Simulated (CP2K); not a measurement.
**[CF3]− (SMILES F[C-](F)F) at SCS-MP2/ccGRB-D (core potential, ngrids 5)**

What is the energy change on altering one bond length of [CF3]− at SCS-MP2/ccGRB-D (core potential, ngrids 5)? 

The calculation is run with CP2K 2026.2.

4 further runs of the same task are left out: 4 set aside as unsound or not needed.

## 1. Starting point

[CF3]−: 4 atoms, total charge -1, spin state singlet. As SMILES, `F[C-](F)F`. The shape is that of a PBE0-D4/def2-TZVPD optimisation.

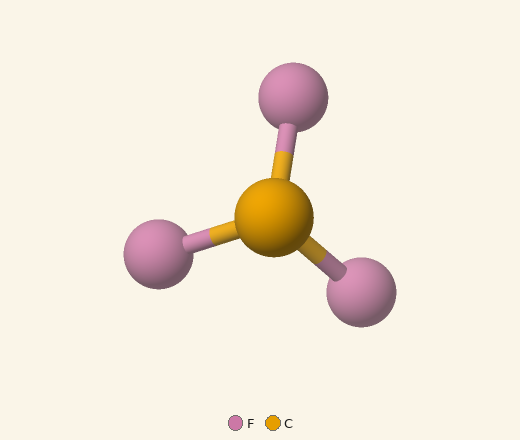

The structure, seen from a chosen angle (fluorine pink, carbon amber).

## 2. A single-point energy at SCS-MP2/ccGRB-D (core potential, ngrids 5)

Input file molecule.inp:

```
&FORCE_EVAL
   METHOD QUICKSTEP
   &DFT
      BASIS_SET_FILE_NAME BASIS_ccGRB_UZH
      POTENTIAL_FILE_NAME POTENTIAL_UZH
      CHARGE -1
      &QS
         METHOD GAPW_XC
         EPS_DEFAULT 1.0E-10
      &END QS
      &MGRID
         CUTOFF 320
         REL_CUTOFF 40
         NGRIDS 5
      &END MGRID
      &POISSON
         PERIODIC NONE
         POISSON_SOLVER WAVELET
      &END POISSON
      &SCF
         SCF_GUESS ATOMIC
         EPS_SCF 1.0E-06
         MAX_SCF 40
         &OT
            MINIMIZER DIIS
            PRECONDITIONER FULL_ALL
         &END OT
         &OUTER_SCF
            EPS_SCF 1.0E-06
            MAX_SCF 8
         &END OUTER_SCF
      &END SCF
      &XC
         &XC_FUNCTIONAL NONE
         &END XC_FUNCTIONAL
         &HF
            FRACTION 1
            &SCREENING
               EPS_SCHWARZ 1.0E-09
            &END SCREENING
            &MEMORY
               MAX_MEMORY 1050
            &END MEMORY
         &END HF
         &WF_CORRELATION
            &MP2
               METHOD DIRECT_CANONICAL
            &END MP2
            SCALE_S 1.2
            SCALE_T 0.333333
            MEMORY 900
         &END WF_CORRELATION
      &END XC
      &PRINT
         &MOMENTS
            PERIODIC F
            REFERENCE COM
            MAX_MOMENT 1
         &END MOMENTS
         &MO_CUBES
            NLUMO 3
            NHOMO -1
            WRITE_CUBE F
         &END MO_CUBES
         &HIRSHFELD OFF
         &END HIRSHFELD
      &END PRINT
   &END DFT
   &SUBSYS
      &CELL
         ABC 12.1 12.1 12.1
         PERIODIC NONE
      &END CELL
      &COORD
         UNIT bohr
         F     -2.3094343     0.0733214     0.6272001
         C     -0.1260447    -0.1899175    -0.9099031
         F      1.2664944    -1.9547327     0.5550126
         F      1.1691736     2.0713288    -0.2724985
      &END COORD
      &TOPOLOGY
         &CENTER_COORDINATES
         &END CENTER_COORDINATES
      &END TOPOLOGY
      &KIND F
         BASIS_SET ccGRB-D-q7
         POTENTIAL GTH-PBE0-q7
      &END KIND
      &KIND C
         BASIS_SET ccGRB-D-q4
         POTENTIAL GTH-PBE0-q4
      &END KIND
   &END SUBSYS
&END FORCE_EVAL
&GLOBAL
   PROJECT molecule
   RUN_TYPE ENERGY
   PRINT_LEVEL MEDIUM
&END GLOBAL
```

Run with:

```
OMP_NUM_THREADS=1 cp2k.psmp -i molecule.inp > molecule.out 2>&1
```

What it wrote, cut to the lines that bear on the results:

```text
CP2K| version string:                                       CP2K version 2026.2
[...]
 GLOBAL| Method name                                                        CP2K
[...]
 GLOBAL| Run type                                                         ENERGY
[...]
 DFT| Spin restricted Kohn-Sham (RKS) calculation                            RKS
 DFT| Multiplicity                                                             1
[...]
 DFT| Charge                                                                  -1
[...]
 QS| Method:                                                             GAPW_XC
[...]
 QS| Density cutoff [a.u.]:                                                160.0
[...]
 QS| Relative density cutoff [a.u.]:                                        20.0
[...]
                             - Atoms:                                          4
[...]
                             - Spherical basis functions:                     52
[...]
 Number of electrons:                                                         26
[...]
     1 OT DIIS     0.15E+00    2.2     0.18647194       -75.3130230937 -7.53E+01
[...]
    16 OT DIIS     0.15E+00    1.5     0.00000067       -77.1590048219 -2.91E-10
  *** SCF run converged in    16 steps ***
[...]
  Overlap energy of the core charge distribution:               0.00000000062935
  Self energy of the core charge distribution:               -210.05349343066160
  Core Hamiltonian energy:                                     59.06586845795944
  Hartree energy:                                              88.74717509504711
  Exchange-correlation energy:                                  0.00000000000000
  Hartree-Fock Exchange energy:                               -14.91855494486097
[...]
                     Mulliken Population Analysis
 #  Atom  Element  Kind  Atomic population                           Net charge
       1     F        1          7.375860                             -0.375860
       2     C        2          3.872565                              0.127435
       3     F        1          7.375943                             -0.375943
       4     F        1          7.375632                             -0.375632
 # Total charge                             26.000000                 -1.000000
[...]
  Dipole moment [Debye]
    X=  0.1723834E+00 Y=  0.2605813E+00 Z=  0.1241258E+01  Total=      1.2799769
[...]
 HOMO - LUMO gap [eV] :   18.898499
[...]
 ENERGY| Total FORCE_EVAL ( QS ) energy [hartree]            -77.778870674889362
[...]
```

It took 29 s on 1 thread of Arm Neoverse V1, shared host; peak memory 0.85 GiB.

## 3. The distorted shape

Input file calc.inp:

```
&GLOBAL
 PROJECT calc
 RUN_TYPE ENERGY
 PRINT_LEVEL MEDIUM
&END GLOBAL

&FORCE_EVAL
 METHOD Quickstep
 &DFT
  BASIS_SET_FILE_NAME BASIS_ccGRB_UZH
  POTENTIAL_FILE_NAME POTENTIAL_UZH
  CHARGE -1
  MULTIPLICITY 1
  &QS
   METHOD GAPW_XC
   EPS_DEFAULT 1.0E-10
  &END QS
  ! plane-wave cutoff in Ry
  &MGRID
   CUTOFF 320
   REL_CUTOFF 40
   NGRIDS 5
  &END MGRID
  ! cluster boundary conditions
  &POISSON
   PERIODIC NONE
   POISSON_SOLVER WAVELET
  &END POISSON
  ! self-consistent field
  &SCF
   SCF_GUESS ATOMIC
   EPS_SCF 1.0E-06
   MAX_SCF 40
   &OT ON
    MINIMIZER DIIS
    PRECONDITIONER FULL_ALL
   &END OT
   &OUTER_SCF
    EPS_SCF 1.0E-06
    MAX_SCF 8
   &END OUTER_SCF
  &END SCF
  &XC
   &XC_FUNCTIONAL NONE
   &END XC_FUNCTIONAL
   &HF
    FRACTION 1
    &SCREENING
     EPS_SCHWARZ 1.0E-09
     SCREEN_ON_INITIAL_P F
    &END SCREENING
    &INTERACTION_POTENTIAL
     POTENTIAL_TYPE COULOMB
    &END INTERACTION_POTENTIAL
    &MEMORY
     MAX_MEMORY 1050
    &END MEMORY
   &END HF
   ! correlation from orbitals
   &WF_CORRELATION
    &MP2
     METHOD DIRECT_CANONICAL
    &END MP2
    SCALE_S 1.2
    SCALE_T 0.333333
    MEMORY 900
   &END WF_CORRELATION
  &END XC
  &PRINT
   &MOMENTS
    PERIODIC F
    REFERENCE COM
    MAX_MOMENT 1
   &END MOMENTS
   &MO_CUBES
    NLUMO 3
    NHOMO -1
    WRITE_CUBE F
   &END MO_CUBES
   &HIRSHFELD OFF
   &END HIRSHFELD
  &END PRINT
 &END DFT
 ! atoms, cell and kinds
 &SUBSYS
  &CELL
   ABC [angstrom] 12 12 12
   PERIODIC NONE
  &END CELL
  &COORD
   UNIT bohr
   F     -2.1799295     0.2994177     0.6909330
   C      0.0034601     0.0361788    -0.8461702
   F      1.3959993    -1.7286364     0.6187455
   F      1.1691736     2.0713288    -0.2724985
  &END COORD
  &TOPOLOGY
   &CENTER_COORDINATES
   &END CENTER_COORDINATES
  &END TOPOLOGY
  &KIND F
   BASIS_SET ccGRB-D-q7
   POTENTIAL GTH-PBE0-q7
  &END KIND
  &KIND C
   BASIS_SET ccGRB-D-q4
   POTENTIAL GTH-PBE0-q4
  &END KIND
 &END SUBSYS
&END FORCE_EVAL
```

Run with:

```
OMP_NUM_THREADS=1 cp2k.psmp calc.inp > calc.out
```

What it wrote, cut to the lines that bear on the results:

```text
CP2K| version string:                                       CP2K version 2026.2
[...]
 GLOBAL| Method name                                                        CP2K
[...]
 GLOBAL| Run type                                                         ENERGY
[...]
 DFT| Spin restricted Kohn-Sham (RKS) calculation                            RKS
 DFT| Multiplicity                                                             1
[...]
 DFT| Charge                                                                  -1
[...]
 QS| Method:                                                             GAPW_XC
[...]
 QS| Density cutoff [a.u.]:                                                160.0
[...]
 QS| Relative density cutoff [a.u.]:                                        20.0
[...]
                             - Atoms:                                          4
[...]
                             - Spherical basis functions:                     52
[...]
 Number of electrons:                                                         26
[...]
     1 OT DIIS     0.15E+00    2.2     0.19619332       -75.1195574173 -7.51E+01
[...]
    16 OT DIIS     0.15E+00    1.5     0.00000034       -77.1450151459 -1.22E-10
  *** SCF run converged in    16 steps ***
[...]
  Overlap energy of the core charge distribution:               0.00000001894583
  Self energy of the core charge distribution:               -210.05349343066160
  Core Hamiltonian energy:                                     59.42379498510559
  Hartree energy:                                              88.48919055367689
  Exchange-correlation energy:                                  0.00000000000000
  Hartree-Fock Exchange energy:                               -15.00450727293896
[...]
                     Mulliken Population Analysis
 #  Atom  Element  Kind  Atomic population                           Net charge
       1     F        1          7.398050                             -0.398050
       2     C        2          3.988655                              0.011345
       3     F        1          7.398134                             -0.398134
       4     F        1          7.215161                             -0.215161
 # Total charge                             26.000000                 -1.000000
[...]
 HOMO - LUMO gap [eV] :   18.784075
[...]
 ENERGY| Total FORCE_EVAL ( QS ) energy [hartree]            -77.757181371124574
[...]
```

It took 29 s on 1 thread of Arm Neoverse V1, shared host; peak memory 0.85 GiB.

## 4. Results

At SCS-MP2/ccGRB-D (core potential, ngrids 5):

```
                                                              quantity         value
                                             first shape: total energy  -77.77887 Eh
                      first shape: HOMO energy (Hartree–Fock orbitals)      -3.23 eV
                      first shape: LUMO energy (Hartree–Fock orbitals)      15.67 eV
    first shape: HOMO–LUMO gap (to an unbound level, set by the basis)      18.90 eV
                                       first shape: correlation energy    -619.9 mEh
                                         distorted shape: total energy  -77.75718 Eh
                  distorted shape: HOMO energy (Hartree–Fock orbitals)      -2.66 eV
                  distorted shape: LUMO energy (Hartree–Fock orbitals)      16.12 eV
distorted shape: HOMO–LUMO gap (to an unbound level, set by the basis)      18.78 eV
                                   distorted shape: correlation energy    -612.2 mEh
     energy change with the C2–F4 bond shortened from 1.420 to 1.278 Å      0.590 eV
```

With the C2–F4 bond shortened from 1.420 to 1.278 Å the energy rises by 0.59 eV (56.9 kJ/mol). The first shape isn't relaxed at this level, so the change isn't measured from a minimum.
